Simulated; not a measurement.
C2H3O: several calculations on one system

### Relaxation

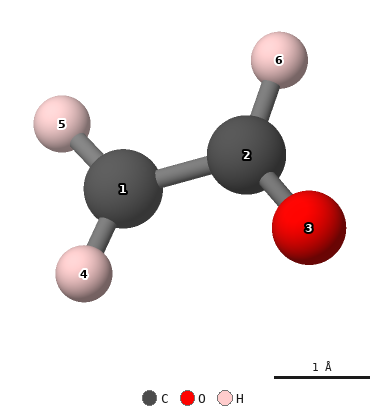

C2H3O (multiplicity 2) (coarse preliminary run), before the relaxation. Style: ball-and-stick. Shown at a tilt.

The calculation used an electronic-structure code, UKS PBE-D4/def2-SVP.

Input
```yaml
crystal:
  periodic: [false, false, false]
  atoms:
    - {symbol: C, position_ang: [-0.469600, 0.196900, -0.471200]}
    - {symbol: C, position_ang: [0.496700, -0.236400, 0.451800]}
    - {symbol: O, position_ang: [0.216700, -1.093000, 1.269400]}
    - {symbol: H, position_ang: [-1.433400, -0.177700, -0.428000]}
    - {symbol: H, position_ang: [-0.261300, 0.995900, -1.221400]}
    - {symbol: H, position_ang: [1.492900, 0.250300, 0.353200]}
basis:
  gaussian: {orbitals: def2-SVP}
magnetization: {spin_polarized: true, initial_magnetization: 1}
hamiltonian: {xc: pbe, dispersion: d4}
relax: {f_tol: 0.03, max_steps: 250}
```

Q: Where does the relaxation end?

A: The optimiser took 5 steps. H4 moves most after the best rigid fit: 0.077 Å. By element the largest moves are H 0.077 Å, O 0.062 Å, C 0.042 Å. Among the contacts that change: C1–H4 1.035 → 1.102 Å, C1–C2 1.405 → 1.436 Å, C2–O3 1.217 → 1.239 Å, C2–H6 1.113 → 1.129 Å. Bond angles that change, for instance: O3–C2–H6 125.0° → 120.6°, C1–C2–O3 120.0° → 123.6°, H4–C1–H5 117.5° → 119.5°. The run took roughly 7 core-seconds on a shared host.

The structure at the end:

```xyz
6

C    -0.4870    0.2316   -0.4864
C     0.4941   -0.2377    0.4512
O     0.2653   -1.1055    1.3060
H    -1.5026   -0.1940   -0.4569
H    -0.2443    1.0059   -1.2314
H     1.5165    0.2356    0.3713
```

The end point in the same view:

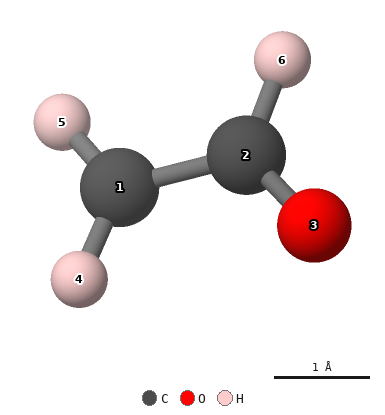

### Relaxation

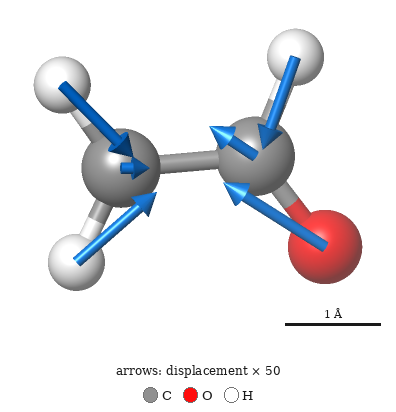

This is a relaxation of C2H3O (multiplicity 2). The starting structure is drawn; blue arrows show the displacements, 50 times their true length. The two geometries are superimposed by the best rigid fit.

Style: ball-and-stick. Shown at a tilt.

Theory: UKS PBE0-D4/def2-TZVP. Settings: force threshold 0.005 eV/Å; at most 200 steps.

**Describe the change and its energy.**

The largest move after the best rigid fit is that of the O atom, 0.026 Å. By element the largest moves are O 0.026 Å, H 0.023 Å, C 0.012 Å. Near-neighbour distances that change, for instance: C–H 1.129 → 1.106 Å, C–H 1.102 → 1.083 Å, C–C 1.436 → 1.420 Å, C–O 1.239 → 1.226 Å. Over 4 accepted moves (5 points after the start) the energy falls by 0.034 eV. Largest force component: 0.83 eV/Å at the start, 0.00039 eV/Å at the end. The line search rejected the trial step at point 3 of the run, counted from 0. The run took about 15 core-seconds on a shared host.

### A change

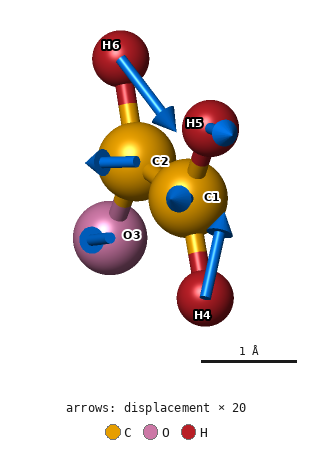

C$_{2}$H$_{3}$O (multiplicity 2). The blue arrows show how the atoms are displaced, magnified 20 times. Style: ball-and-stick. Shown from a free direction.

The calculation used UKS PBE0-D4/def2-TZVPP.

Q: What was done to the structure, and with what result?

A: All atoms are moved at random (σ = 0.04 Å) from the PBE0-D4/def2-TZVP minimum. The energy rises by 13.3 kJ/mol. The largest forces, 2.5 eV/Å, act on C1 and C2. The forces point partly back along the displacements (cosine −0.64). At other levels of theory the same distortion costs 13.1 kJ/mol (UKS PBE-D4/def2-TZVPP), 12.5 kJ/mol (UKS r2SCAN-D4/def2-TZVPP), 12.2 kJ/mol (UKS wB97M-V/def2-TZVPP). Some distances before and after: C2–H6 1.106 → 1.057 Å, C1–C2 1.420 → 1.469 Å, C1–H4 1.083 → 1.036 Å, C1–H5 1.083 → 1.092 Å. Among the angles between lasting bonds that change: C1–C2–H6 116.8° → 113.7°, O3–C2–H6 120.2° → 122.6°.

### Distortion

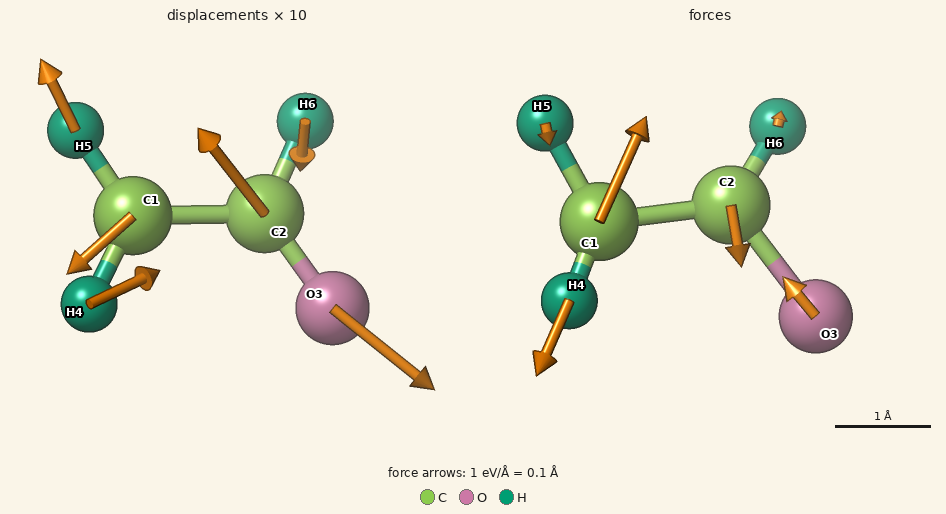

Left: C$_{2}$H$_{3}$O (multiplicity 2), with orange arrows for the displacements applied to it. Right: the displaced structure with the computed forces. Style: ball-and-stick. Shown at a tilt.

Computed with UKS PBE-D4/def2-TZVPP.

Question: How do the forces relate to the distortion?

Answer: All atoms are moved at random (σ = 0.12 Å) from the PBE0-D4/def2-TZVP minimum. Energy change: +42.6 kcal/mol. The largest force is 13 eV/Å, on C1. The forces mostly point back along the displacements (cosine −0.74). At other levels of theory the same distortion costs 44.6 kcal/mol (UKS r2SCAN-D4/def2-TZVPP), 46.2 kcal/mol (UKS PBE0-D4/def2-TZVPP), 45.7 kcal/mol (UKS wB97M-V/def2-TZVPP), 43.6 kcal/mol (UHF-CCSD(T), frozen core/def2-TZVPP). Near-neighbour distances before and after: C2–O3 1.226 → 1.474 Å, C1–H4 1.083 → 0.925 Å, C1–H5 1.083 → 1.183 Å, C2–H6 1.106 → 1.050 Å. Among the angles between lasting bonds that change: C1–C2–H6 116.8° → 128.7°, C2–C1–H5 121.2° → 110.9°.
